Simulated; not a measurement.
## Single-point calculation of SiC₆

- system: SiC₆ (disordered cell, 14 atoms in the cell)
- method: DFT PBE, scalar-relativistic, plane waves, PAW, no spin polarisation

It belongs to a series of runs on one base structure; here: last frame at 2880 K on a finer mesh. Figures and captions count atoms from 1; the log counts them from 0 in places.

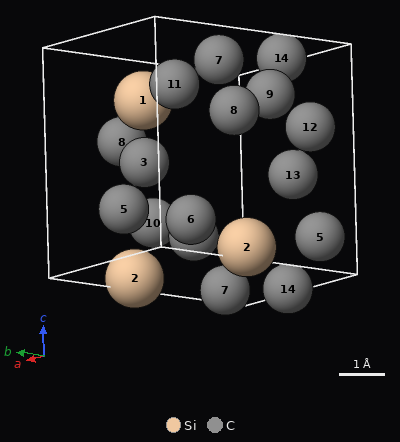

The input geometry (spheres-only view of the cell of the calculation, seen at an oblique angle; atoms are numbered from 1 in the order of the input).

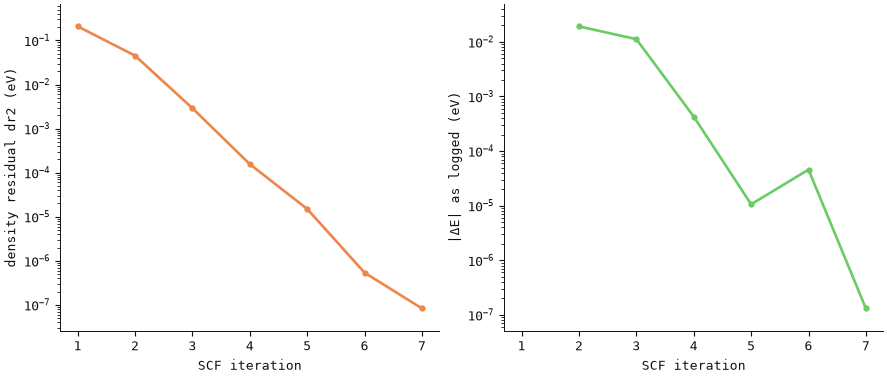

Convergence of the self-consistent field: density residual dr2 and size of the energy change against the SCF iteration. The residual falls at every step.

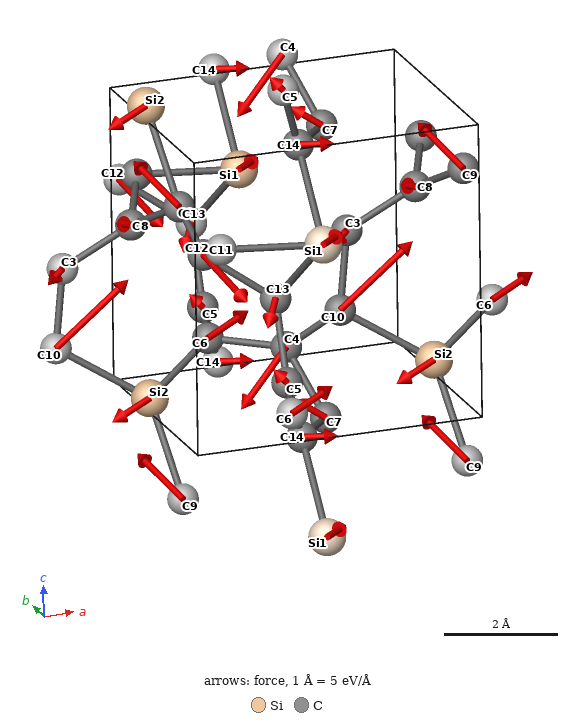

Forces on the atoms as red arrows (ball-and-stick view of the cell of the calculation, seen slightly off an axis; neighbours outside the cell are drawn fainter; atoms are numbered from 1 in the order of the input); the smallest are left out. The largest act on C10 (8.97 eV/Å); C12 (8.40 eV/Å); C9 (7.32 eV/Å); C4 (7.17 eV/Å), among others. The geometry is not a stationary point of this energy.

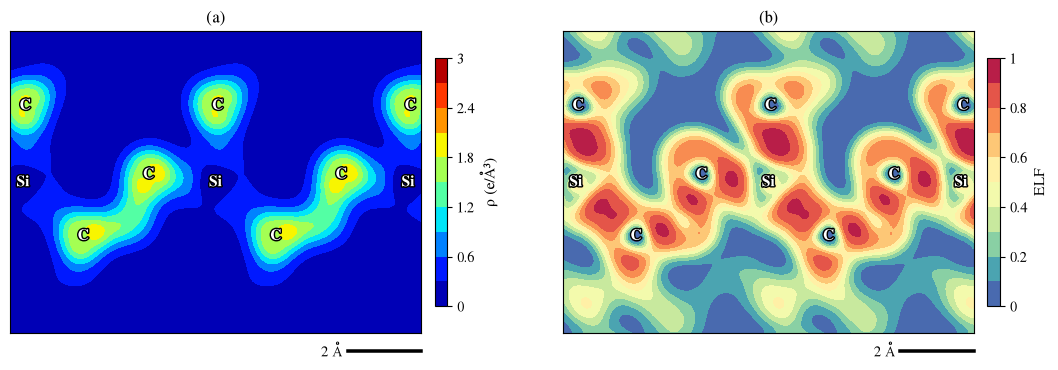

(a) valence pseudo-density; (b) ELF on the (011̄) plane of the calculation cell. The section cuts through Si and C sites. Si–C (1.85 Å): ρ is about 0.93 e/Å³ halfway; the ELF peaks at about 0.90 between the atoms (a covalent bond). Away from the nuclei the density in this plane falls to 0.02 e/Å³ at its lowest. Core electrons are frozen (PAW), so the fields are smoothed inside the atomic spheres.

The input that produced these results follows, with the program's output.

### Input file
```yaml
crystal:
  lattice:
    - [5.260733, -0.040134, 0.148153]
    - [-0.040134, 5.131796, 0.11761]
    - [0.148153, 0.11761, 5.335762]
  atoms:
    - { symbol: Si, position: [0.4027716301, 0.8375896778, 0.7101032899] }
    - { symbol: Si, position: [0.9982742862, 0.5629963724, 0.0512260413] }
    - { symbol: C, position: [0.7243393734, 0.6545071166, 0.5063432834] }
    - { symbol: C, position: [0.4777259894, 0.5557157023, 0.1654780897] }
    - { symbol: C, position: [0.3172959629, 0.0025035838, 0.2068217576] }
    - { symbol: C, position: [0.2457302614, 0.7012964894, 0.1885476577] }
    - { symbol: C, position: [0.5550000694, 0.3573460327, 0.9647844896] }
    - { symbol: C, position: [0.9598642884, 0.6305382855, 0.6316388926] }
    - { symbol: C, position: [0.0588605776, 0.3872473699, 0.7433684655] }
    - { symbol: C, position: [0.6927740035, 0.6374732857, 0.2423270035] }
    - { symbol: C, position: [0.0543891617, 0.8765903137, 0.7285315357] }
    - { symbol: C, position: [0.0792852705, 0.1740634853, 0.6306945983] }
    - { symbol: C, position: [0.3183622967, 0.1310492825, 0.4610506244] }
    - { symbol: C, position: [0.4028048845, 0.1248406696, 0.9779042779] }
basis:
  ecutwfc: 420
kpoints:
  mp_grid: { grid: [4, 5, 4] }
hamiltonian:
  xc: pbe
scf:
  occupations: { method: fermi_dirac, width: 0.2482 }
output:
  forces: true
  stress: true
  eigenvalues: true
  populations: true
  write_density: true
  write_potential: true
  elf: true
  volumetric_format: npy
```

Launch command:
```bash
dft run input.yaml --threads 2 --pin off --max-ram 5120MiB --backend cpu --events-out ev --progress --plain --runs-dir out
```

### What the program printed
```
band count auto-derived: 44 (N_el = 56.0; filled up to band 28; 42 by the electrons, moments and atoms)
Engine: dft, aarch64-unknown-linux-gnu
Pseudopotentials: kind: paw
Pseudopotential: Si, paw, valence charge 4, recommended cutoff 420 eV (normal), Si.paw
Pseudopotential: C, paw, valence charge 4, recommended cutoff 420 eV (normal), C.paw
Functional definition: PBE
  parameter kappa = 0.804
  parameter beta = 0.06672455060314922
  exchange = pbe_x(kappa = kappa, mu = beta*pi^2/3)
  correlation = pbe_c(beta = beta)
Crystal: 14 atoms, lattice volume = 143.854 Å³
Basis set: ecut = 420 eV, 2815 PW (Γ), exchange–correlation on 72×72×72 points (8 copies of the dense FFT grid, shifted against one another)
Bands: 44, of which v1, the nominal top of the filled ones, is band 28 counted from 1 (27 counted from 0)
Symmetry: 1 space group operations
Space group: P1 (ITA 1), of the structure as read, at distance tolerance 5.2e-5 Å
k-points: 42 of 80 (time reversal used)
Non-local potential: Si, projectors of the file, l = 0: 2, l = 1: 2, l = 2: 2
Non-local potential: C, projectors of the file, l = 0: 2, l = 1: 2, l = 2: 1
PAW form: soft (Blöchl's): semilocal exchange-correlation on the pseudo side does not see the compensation charge
PAW one-centre angular grid: Si, 110 points (default); XC on 64 Gauss nodes
PAW one-centre angular grid: C, 110 points (default); XC on 64 Gauss nodes
Initial density: superposition of atomic densities (neutral atoms: chi_scale 0, normalization atom), corrected by the library's trained network
Initial wavefunctions: pseudopotential atomic-orbital guess
Functional: x = pbe(κ = 0.804, μ = 0.2195149727645171), c = pbe(β = 0.06672455060314922)
SCF iter   1: F=—  HF=-4264.904117 eV  |F-HF|=—  |Δ(HF+E_count)|=         —  Δρ=1.17e-2  dr2=2.09e-1  ethr=1.77e-3  ⟨swp⟩=7.3  Hψ=9218  notcnv=0
preconditioner: auto → LDOS  [metal: Δε(μ)=0.008 eV  Ē_g=12.480 eV  σ=0.248 eV  W_gap=0.01  n_scr=26 (ndim 8)  ℏωp=23.2 eV  f_vac=0.038  D(μ)=3.54/eV (n_scr^D=24)  β→1.0]
SCF iter   2: F=—  HF=-4264.884930 eV  |F-HF|=—  |Δ(HF+E_count)|=   1.92e-2  Δρ=4.88e-3  dr2=4.53e-2  ethr=3.73e-4  ⟨swp⟩=2.4  Hψ=3196  notcnv=0
SCF iter   3: F=—  HF=-4264.873759 eV  |F-HF|=—  |Δ(HF+E_count)|=   1.12e-2  Δρ=1.13e-3  dr2=2.90e-3  ethr=8.09e-5  ⟨swp⟩=2.0  Hψ=2639  notcnv=0
SCF iter   4: F=—  HF=-4264.873331 eV  |F-HF|=—  |Δ(HF+E_count)|=   4.28e-4  Δρ=2.94e-4  dr2=1.56e-4  ethr=5.18e-6  ⟨swp⟩=2.1  Hψ=2674  notcnv=0
SCF iter   5: F=—  HF=-4264.873320 eV  |F-HF|=—  |Δ(HF+E_count)|=   1.06e-5  Δρ=8.37e-5  dr2=1.50e-5  ethr=2.78e-7  ⟨swp⟩=2.1  Hψ=2884  notcnv=0
SCF iter   6: F=—  HF=-4264.873274 eV  |F-HF|=—  |Δ(HF+E_count)|=   4.57e-5  Δρ=2.16e-5  dr2=5.37e-7  ethr=2.67e-8  ⟨swp⟩=2.3  Hψ=2805  notcnv=0
SCF iter   7: F=-4264.873275 eV  HF=-4264.873275 eV  |F-HF|=4.39e-8  |Δ(HF+E_count)|=   1.31e-7  Δρ=6.72e-6  dr2=8.27e-8  ethr=1.79e-10  ⟨swp⟩=13.3  Hψ=13916  notcnv=0
SCF 1 converged in 7 iterations: F = -4264.873275 eV  dr2 = 8.27e-8
  greatest PAW one-centre occupation: 0.694 electrons in one spin orbital (limit 2), on the C atom at site 9 (counted from 0), in its partial waves of l = 0
SCF converged after 7 iterations
Free energy (F): -4264.873275 eV
Harris-Foulkes:  -4264.873275 eV  (|F-HF|=4.39e-8)
Internal energy: -4264.146835 eV  (E = F + TS)
E sigma→0 (E₀):  -4264.510055 eV
Entropy (-TS):   -0.726439 eV (-51.889 meV/atom)
Fermi energy:    6.824952 eV
--- Per-component energies (eV) ---
  E_band       = -57.724120
  E_kinetic    = 1147.346046
  E_local      = -1885.929786  (includes V_loc(G=0)·N_el)
  E_nonlocal   = 378.817369
  E_hartree    = 590.922596
  E_xc         = -680.507366
  E_vxc        = -799.109209  (∫ρ·V_xc dr)
  E_paw        = -2212.914344  (= ΣΔE_a)
  E_vpaw       = -80.691746  (= ΣTr[D̂ρ^β])
  E_aug_tail   = 0.000097  (compensation charges beyond the density's cutoff)
  E_ewald      = -1601.881447
  E_smearing   = -0.726439  (= −TS)
  E_closure    = -0.000000  (closes the sum)
  Σ components = -4264.873275   (vs F -4264.873275, Δ=0.00e0)
--- Forces (eV/Å), atoms counted from 1 ---
  atom   1  Si     2.48416729     2.48503555     0.21623233
  atom   2  Si    -3.81441296    -0.84712785    -1.62849089
  atom   3  C     -1.16796290     0.84431949    -1.61876781
  atom   4  C     -4.97075712    -2.09472964    -4.71907496
  atom   5  C     -1.23890346    -0.04006303     1.36687387
  atom   6  C      4.28246851     1.54997024     1.68111897
  atom   7  C     -2.85914783     0.25969355     1.94589451
  atom   8  C     -0.70501553     2.28915483    -0.37883567
  atom   9  C     -2.26560818     6.34198565     2.87509347
  atom  10  C      7.13697461     0.76246405     5.37795765
  atom  11  C     -0.14441733    -0.25575401    -0.52475312
  atom  12  C      1.66830448    -7.80385857    -2.62418783
  atom  13  C     -1.45295707    -2.21767022    -2.05839648
  atom  14  C      3.04721704    -1.27333620     0.08921854
  max |Σ_I F_I| component: 1.17e-4 eV/Å
--- Stress (GPa, compression-positive) ---
       14.117327       6.556626      13.711870
        6.556627     -10.716053       0.246544
       13.711872       0.246543       0.051744
  P = ⅓ Tr σ = 1.1510 GPa (11.510 kbar)
--- Band table (eV; the first three rows and the last of 42) ---
  k-point 0: bands = ["-11.6943", "-10.3201", "-9.1297", "-7.6683", "-7.1916", "-6.7180", "-6.1339", "-4.3514", "-3.9936", "-3.1147", "-2.4187", "-1.3117", "-0.7095", "-0.4388", "0.0428", "0.3930", "1.3955", "1.6282", "1.8085", "2.6803", "2.9795", "3.7836", "4.0362", "4.2399", "5.1288", "5.5305", "5.6729", "6.6726", "7.4332", "7.8394", "8.5208", "8.8343", "9.5811", "10.2372", "10.5742", "10.9741", "11.8574", "12.2061", "12.6148", "13.2447", "13.5937", "14.3626", "15.0283", "15.9478"]
  k-point 1: bands = ["-11.5347", "-10.5596", "-9.0044", "-7.8310", "-7.1707", "-6.6589", "-6.2641", "-4.6714", "-3.7936", "-2.8570", "-2.2441", "-1.3070", "-0.6276", "-0.2661", "0.0378", "0.6517", "1.1813", "1.3410", "1.9734", "2.6001", "3.0235", "3.4381", "4.0454", "4.5408", "4.9192", "5.5351", "5.9309", "6.5626", "7.1697", "7.6426", "8.3697", "8.9506", "9.6714", "9.9076", "10.7774", "11.0695", "11.8313", "12.1558", "12.5794", "13.1312", "13.6387", "14.3590", "15.1970", "15.8063"]
  k-point 2: bands = ["-11.1994", "-10.9720", "-8.8210", "-8.0705", "-7.0973", "-6.7218", "-6.2192", "-5.0311", "-3.5412", "-2.7894", "-2.0888", "-0.9507", "-0.5703", "-0.1322", "-0.0831", "0.7026", "1.0758", "1.4234", "1.7126", "2.8054", "3.0094", "3.3551", "3.7688", "4.1976", "5.1959", "5.4884", "5.9921", "6.6302", "7.2285", "7.4974", "8.3174", "9.1427", "9.2722", "9.8576", "10.7584", "11.1693", "11.7062", "12.0655", "12.3737", "13.2108", "13.8847", "14.2420", "15.1706", "15.7478"]
  k-point 41: bands = ["-10.7538", "-10.5155", "-9.9077", "-8.8997", "-7.7155", "-6.1573", "-5.3610", "-3.8625", "-3.6450", "-2.7020", "-1.6537", "-1.4644", "-0.8870", "-0.6046", "-0.0404", "0.2620", "0.9857", "1.4622", "1.7117", "2.5387", "3.2907", "3.7006", "4.1113", "4.3201", "4.9643", "5.4678", "5.9305", "6.2606", "6.8551", "7.5970", "8.4736", "8.9799", "9.6365", "10.3289", "10.5663", "11.0322", "11.3717", "11.9538", "13.0458", "13.7404", "14.4524", "14.9527", "15.1801", "15.7532"]
--- Löwdin populations: 14 sites ---
  site symbol       q [e]
     0     Si      3.1026
     1     Si      2.9121
     2      C      4.0914
     3      C      3.9184
     4      C      3.9218
     5      C      4.3985
     6      C      4.1409
     7      C      3.9556
     8      C      4.1854
     9      C      4.1971
    10      C      4.2839
    11      C      3.9244
    12      C      4.2318
    13      C      4.1681
  spilling = 0.010146 (of n_electrons = 56.000000)
```

### File populations.tsv
```
# site	symbol	l	j	q
# orbitals = lowdin
# n_electrons = 56.000000
# spilling = 0.010146
0	Si	0_3S	-	1.147314
0	Si	1_3P	-	1.955303
1	Si	0_3S	-	0.959440
1	Si	1_3P	-	1.952655
2	C	0_2S	-	1.069700
2	C	1_2P	-	3.021657
3	C	0_2S	-	0.935567
3	C	1_2P	-	2.982793
4	C	0_2S	-	0.999597
4	C	1_2P	-	2.922191
5	C	0_2S	-	1.073467
5	C	1_2P	-	3.325043
6	C	0_2S	-	1.248723
6	C	1_2P	-	2.892157
7	C	0_2S	-	0.957414
7	C	1_2P	-	2.998158
8	C	0_2S	-	0.984797
8	C	1_2P	-	3.200581
9	C	0_2S	-	1.000845
9	C	1_2P	-	3.196239
10	C	0_2S	-	1.120115
10	C	1_2P	-	3.163818
11	C	0_2S	-	0.950487
11	C	1_2P	-	2.973885
12	C	0_2S	-	1.208518
12	C	1_2P	-	3.023275
13	C	0_2S	-	1.055701
13	C	1_2P	-	3.112408
```

### Summary

```csv
quantity,value
outcome,converged
electrons treated,56
free energy,−4264.8733 eV
Fermi energy,6.825 eV
gap on the k-point mesh,none (metallic)
pressure,1.15 GPa
largest force (length of the vector),8.969 eV/Å
hardware,"2 threads of Arm Neoverse V2, 24 GiB of memory available, shared host"
wall time,16 s (CPU time 32 s)
peak memory,0.47 GiB
```
